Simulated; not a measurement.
# 1T-HgBr2 monolayer in a perpendicular field, part 2 of 2

What dipole does a perpendicular field induce in the 1T-HgBr2 monolayer, and does the gap follow? A positive field points along +c.

Plane-wave DFT, PBE-D3(BJ), built-in PAW.

So far, gap on the k-mesh (eV): step 2 (relaxation) 2.10.

### 3. Atoms held, field 0

A sawtooth potential applies the field, turning back in the middle of the vacuum. With the dipole correction the typed value is the field outside the slab. The induced dipole is small, so the SCF threshold is tight.

The cell differs from the one that the last finished run ended in (c 36.844 → 21.219 Å).

The input, input.yaml:

```yaml
crystal:
  lattice:
    - [4.0617280638, 0.0, 0.0]
    - [-2.0308640319, 3.5175596865, 0.0]
    - [0.0, 0.0, 21.2187277923]
  atoms:
    - { symbol: Br, position: [0.6666666667, 0.3333333333, 0.4241536103] }
    - { symbol: Hg, position: [0.0, 0.0, 0.5] }
    - { symbol: Br, position: [0.3333333333, 0.6666666667, 0.5758463897] }
kpoints:
  mp_grid: { grid: [18, 18, 1] }
  band_path:
    path: [[0, 0, 0], [0.5, 0, 0], [0.33333333, 0.33333333, 0], [0, 0, 0]]
    npoints: 16
hamiltonian:
  xc: pbe
  dispersion: d3bj
scf:
  occupations: { method: fermi_dirac, width: 0.02585 }
  convergence: { dr2_threshold: 1.0e-10 }
efield:
  axis: 3
  dipole_correction: true
  ramp_position: 0.97
  ramp_width: 0.06
  amplitude: 0
output:
  dos: { projected: true, e_range: [-6, 5] }
  write_potential: true
  write_density: true
  volumetric_format: npy
  elf: true
```

Run with:

```bash
dft run input.yaml --threads 2 --pin off --max-ram 3072MiB --backend cpu --events-out ev --progress --plain --runs-dir out
```

Numbers of over 12 decimals in the logs are rounded to 6 here.

The program printed:

```text
[...]
Crystal: 3 atoms, lattice volume = 303.160 Å³
Basis set: ecut = 420 eV, 5915 PW (Γ)
Bands: 21, of which v1, the nominal top of the filled ones, is band 17 counted from 1 (16 counted from 0)
Symmetry: 6 space group operations
k-points: 37 of 324 (time reversal used)
[...]
SCF iter   1: F=—  HF=-19381.700013 eV  |F-HF|=—  |Δ(HF+E_count)|=         —  Δρ=7.90e-4  dr2=5.18e-3  ethr=1.77e-3  p=0.000 e·Å  D=8.37e-15 V/Å  ΔV_dip=-0.00 eV  dr2_dipole=8.88e-10  V_vac-E_F(+/−)=5.80/5.80 eV  ⟨swp⟩=13.0  Hψ=5562  notcnv=0
efield: sawtooth ramp at fractional position 0.9700 (set: `efield.ramp_position`, or a place that a band, a saddle search or an elastic batch's reference lends), width 0.0600; the density the first Hamiltonian is built on has a dipole p = 0.000 e·Å; the dipole correction subtracts the counter field D = 8.37e-15 V/Å, which shifts the + side's vacuum level by -0.00 eV against the − side's; the planar-averaged density in the ramp window peaks in size at 2.7e-6 e/Å³
[...]
SCF iter   2: F=—  HF=-19381.701722 eV  |F-HF|=—  |Δ(HF+E_count)|=   1.71e-3  Δρ=3.69e-4  dr2=3.63e-4  ethr=1.52e-5  p=0.000 e·Å  D=8.29e-6 V/Å  ΔV_dip=-0.00 eV  dr2_dipole=2.91e-9  V_vac-E_F(+/−)=5.84/5.84 eV  ⟨swp⟩=3.1  Hψ=2073  notcnv=0
[...]
SCF iter   9: F=-19381.702027 eV  HF=-19381.702027 eV  |F-HF|=9.09e-11  |Δ(HF+E_count)|=   1.78e-9  Δρ=1.32e-7  dr2=4.35e-11  ethr=1.00e-12  p=-0.000 e·Å  D=-6.52e-8 V/Å  ΔV_dip=0.00 eV  dr2_dipole=5.21e-13  V_vac-E_F(+/−)=5.84/5.84 eV  ⟨swp⟩=6.1  Hψ=2552  notcnv=0
SCF 1 converged in 9 iterations: F = -19381.702027 eV  dr2 = 4.35e-11
[...]
NSCF: frozen V_eff on 49 k-points
efield: sawtooth ramp at fractional position 0.9700 (kept from the solve that this one continues, or follows in the run), width 0.0600; the density the first Hamiltonian is built on has a dipole p = -0.000 e·Å; the dipole correction subtracts the counter field D = -6.52e-8 V/Å, which shifts the + side's vacuum level by +0.00 eV against the − side's; the planar-averaged density in the ramp window peaks in size at 2.7e-6 e/Å³
[...]
SCF converged after 9 iterations
Free energy (F): -19381.702027 eV
[...]
Internal energy: -19381.702027 eV  (E = F + TS)
E sigma→0 (E₀):  -19381.702027 eV
Fermi energy:    -2.434671 eV
Dipole field:    D = 0.000001 V/Å  (p = 0.000001 e·Å, saw-weighted, corrected)
Work function:   Φ+ = 5.8443 eV   Φ− = 5.8443 eV
Levels:          The Fermi level and band energies are counted from a zero that moves with the ramp; work functions are not
[...]
--- Band table (eV; the first three rows and the last of 37) ---
  k-point 0: bands = [... 13 lower, -4.2585, -4.2585, -3.5131, -3.5131, -1.4097, 1.5532, 3.0675, 3.1162]
  k-point 1: bands = [... 13 lower, -4.3379, -4.2769, -3.5991, -3.5240, -1.3276, 1.6747, 3.0681, 3.1489]
  k-point 2: bands = [... 13 lower, -4.5037, -4.3331, -3.8202, -3.5514, -1.1300, 1.9897, 3.0395, 3.2467]
  k-point 36: bands = [... 13 lower, -5.6541, -5.5374, -3.9622, -3.9622, -0.6901, 3.5779, 3.5779, 5.1299]
```

Wall time 15 s (2 threads of Arm Neoverse V2, shared host); peak memory 0.62 GiB.

Numbers from this step:

```yaml
dipole_along_the_normal: 1.21e-6 e·Å
gap_along_the_path: 2.103 eV
smallest_direct_gap_along_the_path: 2.103 eV
ionisation_energy_upper_face: 6.923 eV
electron_affinity_upper_face: 4.819 eV
gap_the_smaller_of_path_and_mesh: 2.103 eV
```

Running mean over a fixed 2.5 Å (it still follows the layers) of the planar mean; the ramp of the sawtooth is left out. Electron's electrostatic potential energy less the Fermi level against z:

```csv
z (Å),electron's electrostatic potential energy less the Fermi level (eV)
4,5.84
6,5.82
8,1.33
10,-5.12
12,-3.38
14,4.89
16,5.84
18,5.84
```

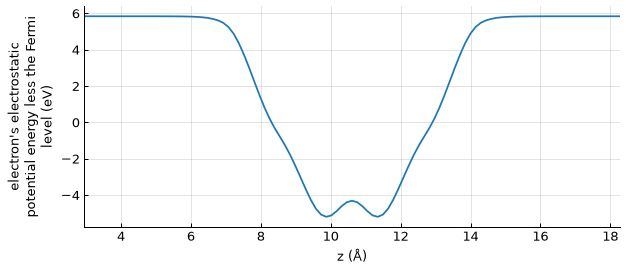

Electron's electrostatic potential energy less the Fermi level against z.

The density of states has structure finer than the step of the table below, so its rows give means over 0.5 eV, whole bins alone (the curve runs from -6 to 3.02 eV). Peaks (eV: height): -4.90: 18.5, -2.69: 9.92, -2.06: 7.69, -1.56: 10.1, -1.37: 17.0, -1.23: 9.60, 1.64: 8.46.

Table of density of states by energy, zero at the Fermi level of the run, which the smearing sets inside the gap; means over each step:

```csv
energy (eV),density of states (states/eV a cell)
-5.5,0
-5.0,3.44
-4.5,0.613
-4.0,0.362
-3.5,1.89
-3.0,2.89
-2.5,4.71
-2.0,2.34
-1.5,6.55
-1.0,1.37
-0.5,0
0.0,0
0.5,0
1.0,0.129
1.5,3.76
2.0,0
```

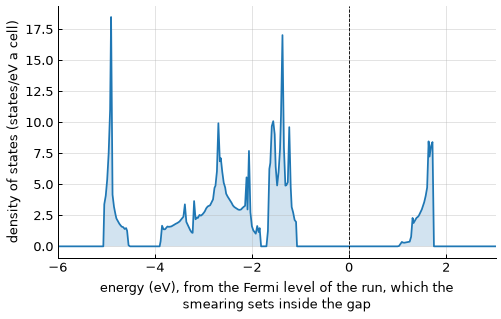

Density of states, plotted against energy.

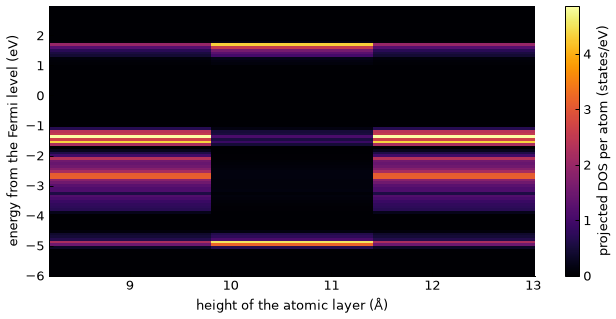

Projected DOS per atom over height of the atomic layer and energy from the Fermi level. Layers: Br Hg Br from below.

Electronic bands along the path, in eV, zero at the Fermi level of the run, which the smearing sets inside the gap:

```csv
point,band 14,band 15,band 16,band 17,band 18,band 19,band 20,band 21
Γ,-1.82,-1.82,-1.08,-1.08,1.02,3.99,5.50,5.55
M,-2.70,-2.62,-1.37,-1.21,1.27,4.71,6.69,7.15
K,-3.22,-3.10,-1.53,-1.53,1.74,6.01,6.01,7.56
Γ,-1.82,-1.82,-1.08,-1.08,1.02,3.99,5.50,5.55
```

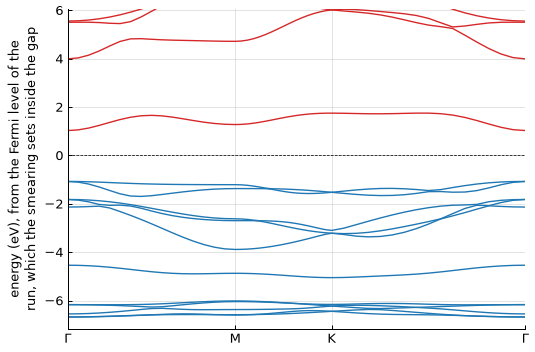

Electronic bands along the path; lines of filled and empty bands in two colours.

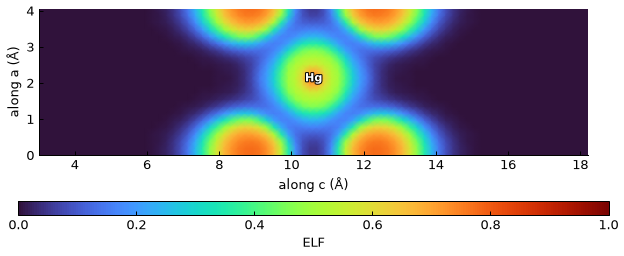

ELF in the ca plane at fractional y = 0.000, with atoms of Hg within 0.2 Å of it. It is the smooth field of the valence electrons, not physical close to the nuclei. The map starts off the cell's origin, so that atoms lie inside it. The far vacuum is left out of the map.

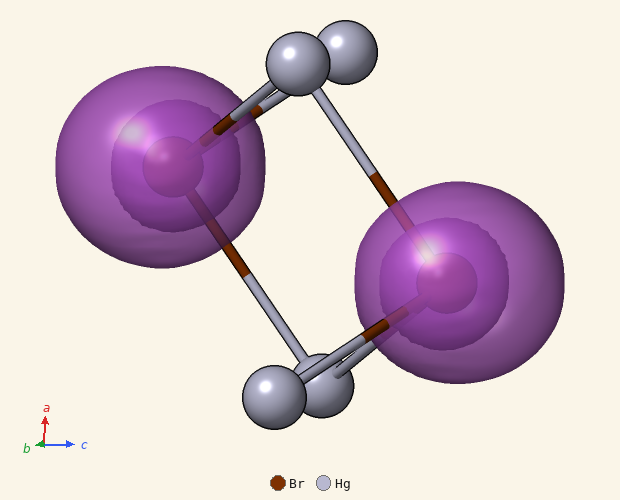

Surface of ELF = 0.82.

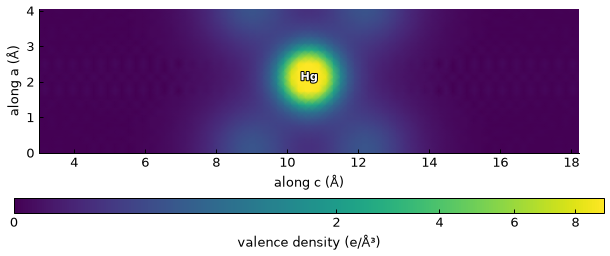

Valence density in the ca plane at fractional y = 0.000, with atoms of Hg within 0.2 Å of it. It is the smooth field of the valence electrons, not physical close to the nuclei. The map starts off the cell's origin, so that atoms lie inside it. The colour scale is stretched toward low values. The far vacuum is left out of the map.

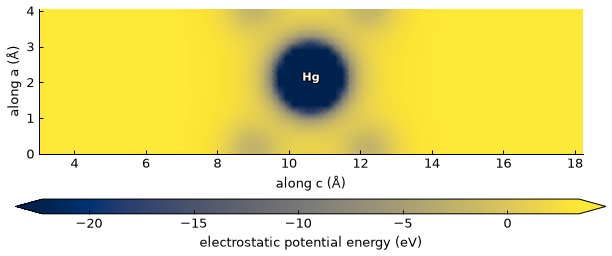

Electrostatic potential energy in the ca plane at fractional y = 0.000, with atoms of Hg within 0.2 Å of it. With pseudopotentials it is smooth inside the atoms' cores, unlike the true potential. The map starts off the cell's origin, so that atoms lie inside it. The far vacuum is left out of the map.

The gap is 2.10 eV, with the valence edge 6.92 eV and the conduction edge 4.82 eV under the upper vacuum level. Spin-orbit coupling, left out in this run, matters for the bands of elements this heavy.

### 4. Single point, field 0.1 V/Å

input.yaml, as its differences from that of step 3:

```diff
@@ -25,5 +25,4 @@
   ramp_width: 0.06
-  amplitude: 0
+  amplitude: 0.1
 output:
-  dos: { projected: true, e_range: [-6, 5] }
   write_potential: true
@@ -31,2 +30 @@
   volumetric_format: npy
-  elf: true
```

The program printed:

```text
[...]
Crystal: 3 atoms, lattice volume = 303.160 Å³
Basis set: ecut = 420 eV, 5915 PW (Γ)
Bands: 21, of which v1, the nominal top of the filled ones, is band 17 counted from 1 (16 counted from 0)
Symmetry: 6 space group operations
k-points: 37 of 324 (time reversal used)
[...]
--- Band table (eV; the first three rows and the last of 37) ---
  k-point 0: bands = [... 13 lower, -4.2592, -4.2592, -3.5131, -3.5131, -1.4102, 1.5515, 2.8018, 3.3418]
  k-point 1: bands = [... 13 lower, -4.3386, -4.2777, -3.5991, -3.5240, -1.3282, 1.6727, 2.8247, 3.3537]
  k-point 2: bands = [... 13 lower, -4.5034, -4.3339, -3.8201, -3.5514, -1.1306, 1.9865, 2.8763, 3.3515]
  k-point 36: bands = [... 13 lower, -5.6532, -5.5378, -3.9683, -3.9565, -0.6905, 3.5751, 3.5785, 5.1273]
[key lines of the parts left out:]
SCF converged after 11 iterations
Free energy (F): -19381.703928 eV
Fermi energy:    -2.434985 eV
Dipole field:    D = 0.022689 V/Å  (p = 0.038012 e·Å, saw-weighted, corrected)
```

Elapsed: 15 s, on 2 threads; peak memory 0.6 GiB; 29 s of CPU time.

The dipole is 0.0380 e·Å, and the gap 2.103 eV.

### 5. Atoms held, field -0.1 V/Å

input.yaml, as its differences from that of step 4:

```diff
@@ -25,3 +25,3 @@
   ramp_width: 0.06
-  amplitude: 0.1
+  amplitude: -0.1
 output:
```

The program printed:

```text
[...]
Crystal: 3 atoms, lattice volume = 303.160 Å³
Basis set: ecut = 420 eV, 5915 PW (Γ)
Bands: 21, of which v1, the nominal top of the filled ones, is band 17 counted from 1 (16 counted from 0)
Symmetry: 6 space group operations
k-points: 37 of 324 (time reversal used)
[...]
--- Band table (eV; the first three rows and the last of 37) ---
  k-point 0: bands = [... 13 lower, -4.2592, -4.2592, -3.5131, -3.5131, -1.4102, 1.5515, 2.8018, 3.3418]
  k-point 1: bands = [... 13 lower, -4.3386, -4.2777, -3.5991, -3.5240, -1.3282, 1.6727, 2.8247, 3.3537]
  k-point 2: bands = [... 13 lower, -4.5034, -4.3339, -3.8201, -3.5514, -1.1306, 1.9865, 2.8763, 3.3515]
  k-point 36: bands = [... 13 lower, -5.6532, -5.5378, -3.9683, -3.9565, -0.6905, 3.5751, 3.5786, 5.1273]
[key lines of the parts left out:]
SCF converged after 11 iterations
Free energy (F): -19381.703928 eV
Fermi energy:    -2.434984 eV
Dipole field:    D = -0.022689 V/Å  (p = -0.038013 e·Å, saw-weighted, corrected)
```

Elapsed: 15 s, on 2 threads; peak memory 0.6 GiB; 29 s of CPU time.

The dipole is -0.0380 e·Å, and the gap 2.103 eV.

### 6. Response, atoms held

This step: plane-wave DFT, PBE-D3(BJ), built-in PAW; response to a field along the normal, atoms held.

The dipoles give the slope, and the difference of two potentials shows where the field is screened.

Numbers from this step:

```
equivalent conductor thickness p/(ε₀AE) : 4.814 Å
distance between the outer atoms        : 3.219 Å
```

Dipole of the cell against applied field:

```csv
applied field (V/Å),dipole of the cell (e·Å)
-0.1000,-0.0380
0.0000,1.2e-6
0.1000,0.0380
```

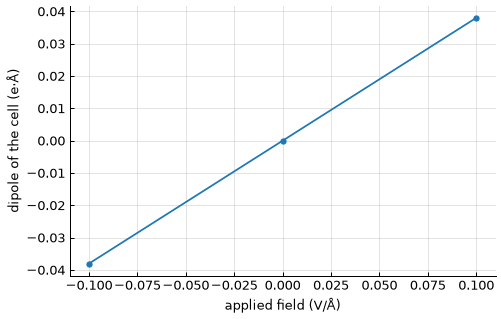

Dipole of the cell against applied field.

Local field over the applied field, running mean. From the potentials at -0.1 and 0.1 V/Å; running mean over 2.5 Å. The local field over applied field by z:

```csv
z (Å),local field over applied field
5,0.998
6,0.977
7,0.841
8,0.530
9,0.225
10,0.121
11,0.115
12,0.184
13,0.455
14,0.784
15,0.963
16,0.996
17,1.000
```

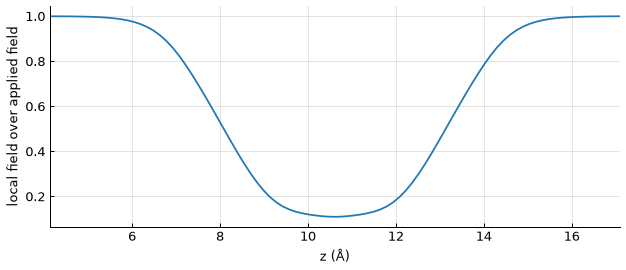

Local field over applied field, plotted against z.

Electrons, planar mean, per unit field. The induced electron density by z:

```csv
z (Å),induced electron density (e/Å³ per V/Å)
5,8.7e-6
6,1.0e-4
7,8.8e-4
8,0.00342
9,9.3e-4
10,-6.4e-4
11,6.6e-4
12,-6.9e-4
13,-0.00325
14,-0.00132
15,-1.7e-4
16,-1.5e-5
17,-1.2e-6
```

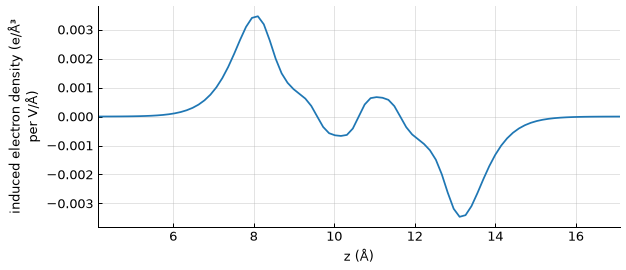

Induced electron density against z.

The smaller of the gaps on the path and on the k-mesh, counted as 0 under 0.03 eV. The gap stays at 2.10 eV for applied field from -0.1 to 0.1 V/Å.

By hand: between -0.1 and 0.1 V/Å the dipole changes by 0.07602 e·Å, a slope of 0.3801 e·Å²/V. A perfect conductor of thickness t has p = ε₀AEt, so t = 180.95 × 0.3801 / 14.287 = 4.81 Å (e/ε₀ = 180.95 V·Å, A in Å²).

The induced dipole is that of a conductor 4.81 Å thick.

### 7. What came out

```yaml
gap_without_field: 2.10 eV
ionisation_energy_upper_face: 6.92 eV
electron_affinity_upper_face: 4.82 eV
equivalent_conductor_thickness_atoms_held: 4.81 Å
```

**Reading.** The induced dipole equals that of a perfect conductor 4.81 Å thick, while the outer atoms lie 3.22 Å apart; an out-of-plane ε follows only once a thickness t is chosen, by 1 − 1/ε = 4.81 Å / t. The gap stays within 0.01 eV of 2.10 eV over the fields run, up to 0.1 V/Å in size. Semilocal functionals give gaps that are too small, and excitons are not included. Spin-orbit coupling is left out, which matters for the bands of elements this heavy.

[Logs are printed without paths, hosts, clocks, repeated set-up lines and the standing remarks that a program may print on its own settings, such as how far it seeks lower states.]

[Hosts, paths, dates, database ids (printed as entryN), source tags and the programs' standing remarks are cut or masked in the printed files.]

[Maps of the electrostatic potential energy from the program leave out the sawtooth potential of an applied field or a dipole correction, so their vacuum need not be flat; planar profiles and work functions include it.]
